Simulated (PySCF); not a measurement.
# C4H12BNS: runs on many settings

Aim: see how C4H12BNS (`CSBNC(C)C`) answers to the choice of functional, basis, grid and SCF options.

Computed with PySCF 2.14.0, with density-fitted response routines of our own, on a single molecule, in the gas phase or a continuum. Atoms count from 0, in the outputs and in this text.

**1. The molecule as given**

19 atoms, charge 0, multiplicity 1; geometry from: GFN2-xTB.

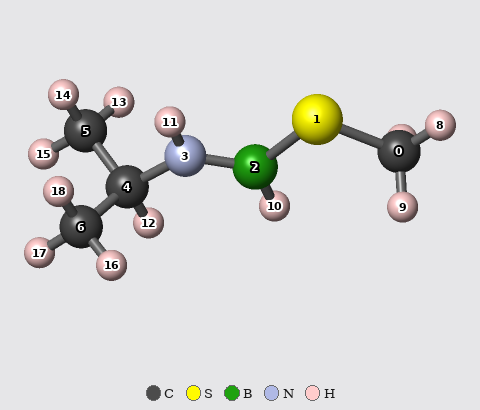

The starting geometry (carbon dark grey, sulfur yellow, boron green, nitrogen light blue, hydrogen pink), atoms numbered.

**2. Shielding tensors: PBE0/pcSseg-1**

The job: settings as JSON, then the geometry in Å.

```
{"job": {"kind": "nmr", "xc": "PBE0", "basis": "pcSseg-1"}, "charge": 0, "multiplicity": 1}
C      3.907478    -0.442511     0.509522
S      2.381187    -0.152631     1.468443
B      1.132203    -0.163063     0.163826
N     -0.190228     0.044306     0.503850
C     -1.339389     0.108253    -0.376505
C     -1.977645     1.497083    -0.308704
C     -2.355302    -0.973779    -0.006944
H      4.037569     0.356328    -0.213487
H      4.732535    -0.444506     1.214006
H      3.844651    -1.402354     0.006776
H      1.455278    -0.339655    -0.946898
H     -0.444183     0.195553     1.470759
H     -0.974721    -0.071459    -1.392887
H     -1.243299     2.259424    -0.557782
H     -2.353433     1.690129     0.694300
H     -2.805887     1.568408    -1.008463
H     -1.885929    -1.954323    -0.029035
H     -3.185190    -0.967362    -0.708733
H     -2.745499    -0.798592     0.993744
```

With the program's defaults for keys left out, this is: GIAO PBE0/pcSseg-1 NMR shielding, non-relativistic, gas phase.

Started as:

```sh
OMP_NUM_THREADS=1 python probes_run.py task.json out
```

One launch serves the whole session: the jobs run in the order shown.

Standard output:

```text
coarse grid: 15560 points
cycle   1  E = -636.9393367431  dE =  5.537e-01  |g| = 4.265e-01  |ddm| = 3.636e+00
cycle   2  E = -636.9412533794  dE = -1.917e-03  |g| = 4.421e-01  |ddm| = 7.695e-01
cycle   3  E = -636.9875857923  dE = -4.633e-02  |g| = 7.533e-02  |ddm| = 3.751e-01
cycle   4  E = -636.9887369263  dE = -1.151e-03  |g| = 2.949e-02  |ddm| = 8.139e-02
cycle   5  E = -636.9889165947  dE = -1.797e-04  |g| = 5.890e-03  |ddm| = 2.229e-02
cycle   6  E = -636.9889245507  dE = -7.956e-06  |g| = 1.671e-03  |ddm| = 7.203e-03
final grid: 143248 points
cycle   7  E = -637.0300580776  dE = -4.550e-05  |g| = 1.098e-02  |ddm| = 3.577e-02
cycle   8  E = -637.0300414014  dE =  1.668e-05  |g| = 1.365e-02  |ddm| = 2.019e-02
cycle   9  E = -637.0300879115  dE = -4.651e-05  |g| = 1.211e-03  |ddm| = 1.189e-02
cycle  10  E = -637.0300882281  dE = -3.166e-07  |g| = 2.986e-04  |ddm| = 1.005e-03
cycle  11  E = -637.0300882456  dE = -1.750e-08  |g| = 8.477e-05  |ddm| = 2.968e-04
cycle  12  E = -637.0300882473  dE = -1.709e-09  |g| = 2.788e-05  |ddm| = 1.066e-04
cycle  13  E = -637.0300882475  dE = -1.926e-10  |g| = 4.963e-06  |ddm| = 2.777e-05
converged SCF energy = -637.0300882475

GIAO shielding tensors (ppm)
atom      isotropic    diamagn.    paramagn.     s11        s22        s33       span
  0 C      169.758     250.023     -80.265    153.001    166.376    189.896     36.896
  1 S      581.933    1060.846    -478.913    475.656    583.421    686.721    211.064
  2 B       62.288     197.801    -135.513     24.126     60.873    101.864     77.738
  3 N      119.246     324.537    -205.290     24.251    158.430    175.058    150.807
  4 C      132.663     240.451    -107.788    114.878    123.468    159.643     44.764
  5 C      158.046     247.483     -89.437    139.570    148.895    185.672     46.102
  6 C      158.427     247.328     -88.901    140.159    149.270    185.852     45.693
  7 H       29.439      30.087      -0.648     23.830     27.867     36.621     12.790
  8 H       29.915      28.000       1.915     24.539     27.290     37.917     13.378
  9 H       29.428      29.957      -0.530     23.847     27.801     36.636     12.790
 10 H       26.449      34.270      -7.822     23.980     24.976     30.390      6.410
 11 H       28.332      36.181      -7.848     22.703     29.818     32.476      9.774
 12 H       28.357      32.353      -3.996     25.527     28.045     31.500      5.973
 13 H       30.316      30.440      -0.124     26.366     28.621     35.961      9.595
 14 H       30.803      30.532       0.271     28.194     29.047     35.169      6.975
 15 H       30.533      29.301       1.232     26.360     27.897     37.342     10.982
 16 H       30.311      30.264       0.047     26.353     28.559     36.020      9.667
 17 H       30.525      29.170       1.355     26.360     27.881     37.332     10.972
 18 H       30.806      30.405       0.401     28.140     29.066     35.211      7.071
```

Run time: 25 s. Hardware: 1 thread of Intel Xeon 6975P-C, shared host; peak memory 0.83 GiB.

The references, computed at this level on geometries of the same kind, shield at (ppm): ¹H TMS 31.72, ¹³C TMS 186.9, ¹⁵N NH3 267.7, ¹¹B BF3·OEt2 100.1, ³³S CS2 504. Their shielding less the atom's gives the shift. The references are single molecules in the gas phase, so shifts against H2O, NH3, PH3, H3PO4 or CFCl3 are not on the usual liquid scales and can be off by tens of ppm. Atoms listed in one row are averaged.

| atoms | environment | σ (ppm) | δ (ppm) | δ scaled to CDCl3 |
| --- | --- | --- | --- | --- |
| C4 | sp3 CH bonded to N | 132.7 | 54.3 | 51.0 |
| C5, C6 | methyl carbon | 158.2 | 28.7 | 26.1 |
| C0 | methyl carbon bonded to S | 169.8 | 17.2 | 10.4 |
| H10 | hydrogen on a boron bonded to N, S | 26.45 | 5.27 | – |
| H11 | hydrogen on a nitrogen bonded to C, B | 28.33 | 3.38 | – |
| H12 | hydrogen on an sp3 CH bonded to N | 28.36 | 3.36 | 3.27 |
| H7, H8, H9 | hydrogen on a methyl carbon bonded to S | 29.59 | 2.12 | 2.11 |
| H13, H14, H15, H16, H17, H18 | hydrogen on a methyl carbon | 30.55 | 1.17 | 1.21 |
| S1 | sulfur bonded to C, B | 582 | -78 | – |
| B2 | boron bonded to N, S, H | 62.3 | 37.8 | – |
| N3 | nitrogen bonded to C, B, H | 119.2 | 148.5 | – |

The scaled column applies a straight-line fit of computed shieldings to shifts measured in CDCl3, with any fitted terms for Cl, Br or S neighbours (root-mean-square error 0.16 ppm for H, 1.9 ppm for C).

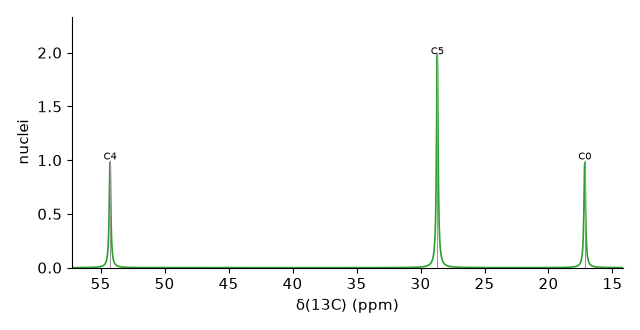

¹³C lines at the computed shifts, without couplings. Lines are broadened to a width of 0.15 ppm (Lorentzian).

The run also stored atomic charges by several schemes (e):

| atoms | Mulliken | IAO | Hirshfeld | ESP fit |
| --- | --- | --- | --- | --- |
| C0 | -0.38 | -0.49 | -0.12 | -0.34 |
| S1 | -0.25 | 0.03 | -0.08 | -0.30 |
| B2 | 0.26 | -0.05 | 0.07 | 0.39 |
| N3 | -0.47 | -0.37 | -0.17 | -0.83 |
| C4 | -0.16 | 0.02 | 0.04 | 0.65 |
| C5, C6 | -0.21 | -0.43 | -0.12 | -0.60 |

Hirshfeld charges:

C0 -0.12; S1 -0.08; B2 0.07; N3 -0.17; C4 0.04; C5 -0.12; C6 -0.12; H7 0.05; H8 0.05; H9 0.05; H10 -0.06; H11 0.12; H12 0.05; H13 0.04; H14 0.04; H15 0.04; H16 0.04; H17 0.04; H18 0.04

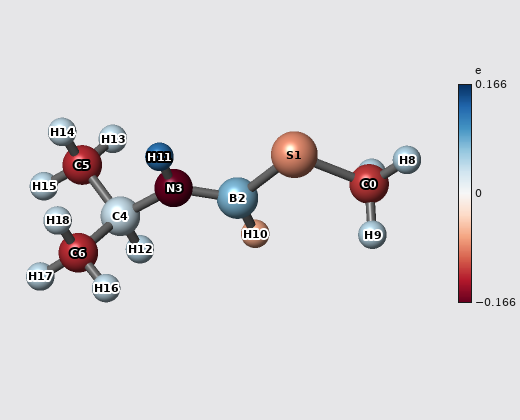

Hirshfeld charges, as colours on the atoms.

Mayer bond orders: C0–S1 1.00, S1–B2 1.08, B2–N3 1.32, N3–C4 0.92, C4–C5 1.03, C4–C6 1.03.

The fields below are evaluated on a grid from the run's orbitals.

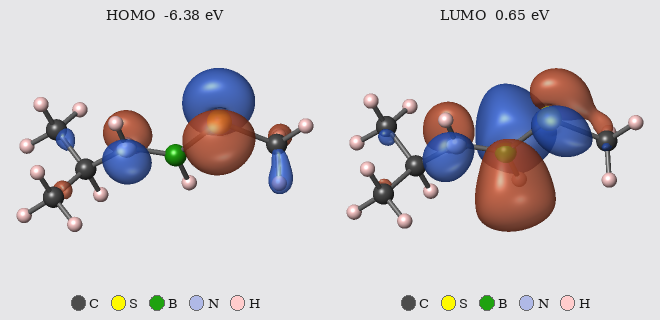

PBE0/pcSseg-1 orbitals near the gap, drawn at the value that encloses 70 % of each; the two colours are the two signs.

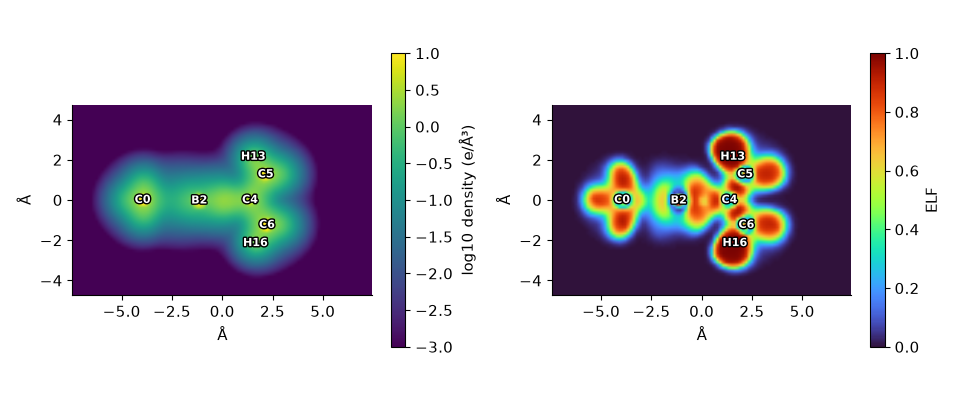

Density (left) and ELF (right) in a plane through or near 7 of the atoms.

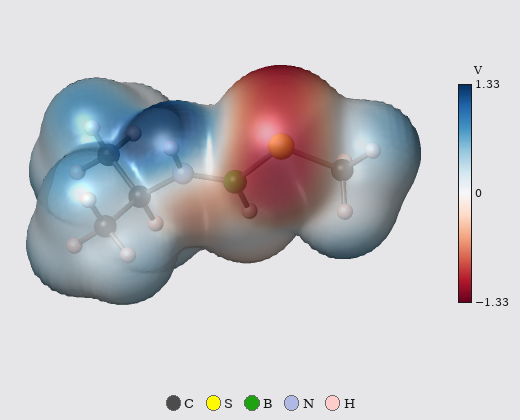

Electrostatic potential on the surface of density 0.002 e/bohr³; red is low, blue high. It runs from -1.13 V near S1 to 1.33 V near H11.

**3. Excited states and response: PBE0/def2-SVPD**

Settings changed since step 2:

```diff
@@ -1,2 +1,2 @@
-{"job": {"kind": "nmr", "xc": "PBE0", "basis": "pcSseg-1"}, "charge": 0, "multiplicity": 1}
+{"job": {"kind": "uv", "xc": "PBE0", "basis": "def2-SVPD", "nstates": 6, "ntriplets": 2}, "charge": 0, "multiplicity": 1}
 C      3.907478    -0.442511     0.509522
```

With the program's defaults for keys left out, this is: TDDFT PBE0/def2-SVPD, vertical, gas phase, core orbitals frozen in the response.

Standard output:

```text
coarse grid: 15560 points
cycle   1  E = -636.6864136335  dE =  4.934e-01  |g| = 4.107e-01  |ddm| = 7.749e+00
cycle   2  E = -636.6871684570  dE = -7.548e-04  |g| = 4.302e-01  |ddm| = 1.743e+00
cycle   3  E = -636.7326446173  dE = -4.548e-02  |g| = 7.377e-02  |ddm| = 7.766e-01
cycle   4  E = -636.7337896020  dE = -1.145e-03  |g| = 2.843e-02  |ddm| = 1.435e-01
cycle   5  E = -636.7339714527  dE = -1.819e-04  |g| = 5.653e-03  |ddm| = 4.715e-02
cycle   6  E = -636.7339793963  dE = -7.944e-06  |g| = 1.291e-03  |ddm| = 2.027e-02
final grid: 143248 points
cycle   7  E = -636.8015745633  dE = -4.821e-05  |g| = 1.058e-02  |ddm| = 1.880e-01
cycle   8  E = -636.8015566847  dE =  1.788e-05  |g| = 1.336e-02  |ddm| = 4.341e-02
cycle   9  E = -636.8016038283  dE = -4.714e-05  |g| = 1.270e-03  |ddm| = 2.453e-02
cycle  10  E = -636.8016041880  dE = -3.597e-07  |g| = 2.930e-04  |ddm| = 2.171e-03
cycle  11  E = -636.8016042062  dE = -1.819e-08  |g| = 8.908e-05  |ddm| = 6.816e-04
cycle  12  E = -636.8016042082  dE = -2.025e-09  |g| = 2.931e-05  |ddm| = 2.930e-04
cycle  13  E = -636.8016042084  dE = -2.271e-10  |g| = 5.071e-06  |ddm| = 6.041e-05
converged SCF energy = -636.8016042084

Static polarisability (au): isotropic 96.474, principal 80.051 83.531 125.841

Singlet excitations
state   eV       nm        f      main configurations
  1   5.6281    220.3   0.00018   H->L+1 0.70, H->L+2 0.21
  2   5.8761    211.0   0.23313   H->L 0.94
  3   5.9871    207.1   0.00566   H->L+2 0.73, H->L+1 0.20
  4   6.5101    190.4   0.01726   H->L+3 0.90
  5   6.6424    186.7   0.00767   H->L+4 0.83
  6   6.9577    178.2   0.01867   H->L+5 0.91

Triplet excitations (Tamm-Dancoff, eV): 4.8757 5.2780
```

Run time: 34 s. Hardware: 1 thread of Intel Xeon 6975P-C, shared host; peak memory 0.98 GiB.

The orbitals next to the gap, with their largest atomic shares:

| orbital | eV | atoms |
| --- | --- | --- |
| HOMO−3 | -9.68 | C4 26 %, H12 15 %, C6 14 % |
| HOMO−2 | -8.25 | N3 34 %, B2 18 %, S1 17 % |
| HOMO−1 | -8.16 | S1 55 %, B2 19 %, C0 9 % |
| HOMO | -6.40 | S1 55 %, N3 18 %, C0 8 % |
| LUMO | 0.45 | B2 39 %, S1 20 %, N3 16 % |
| LUMO+1 | 0.47 | S1 25 %, B2 14 %, H11 9 % |
| LUMO+2 | 0.65 | S1 32 %, B2 19 %, C0 12 % |

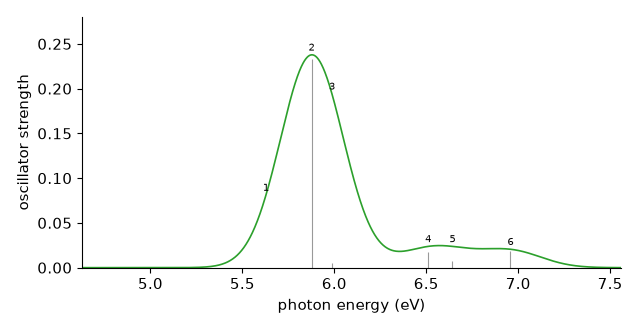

Absorption spectrum from the 6 singlet states computed; above the last one it falls off for lack of states. Lines are broadened to a width of 0.40 eV (Gaussian).

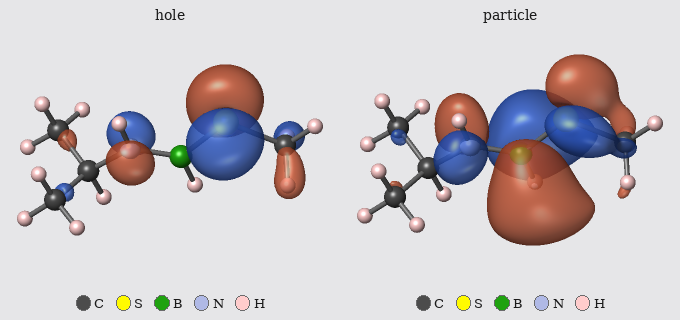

Leading natural transition orbitals of singlet state 2: the electron leaves the hole (left) for the particle orbital (right).

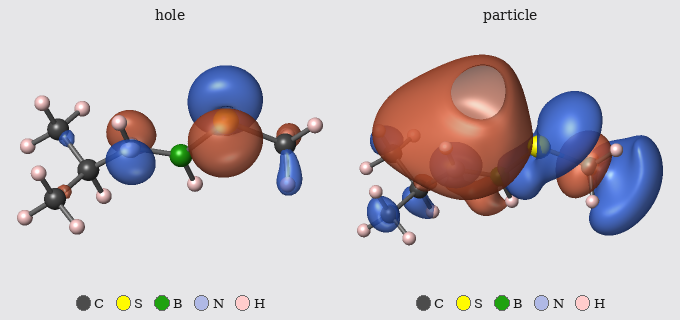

Leading natural transition orbitals of singlet state 1: the electron leaves the hole (left) for the particle orbital (right).

Ground-state properties from the same run:

| property | computed |
| --- | --- |
| dipole moment (D) | 1.55 |
| polarisability (Å³) | 14.30 |
| HOMO–LUMO gap (eV) | 6.84 |
| −ε(HOMO) (eV) | 6.40 |

(Continued in part 2 of 3.)
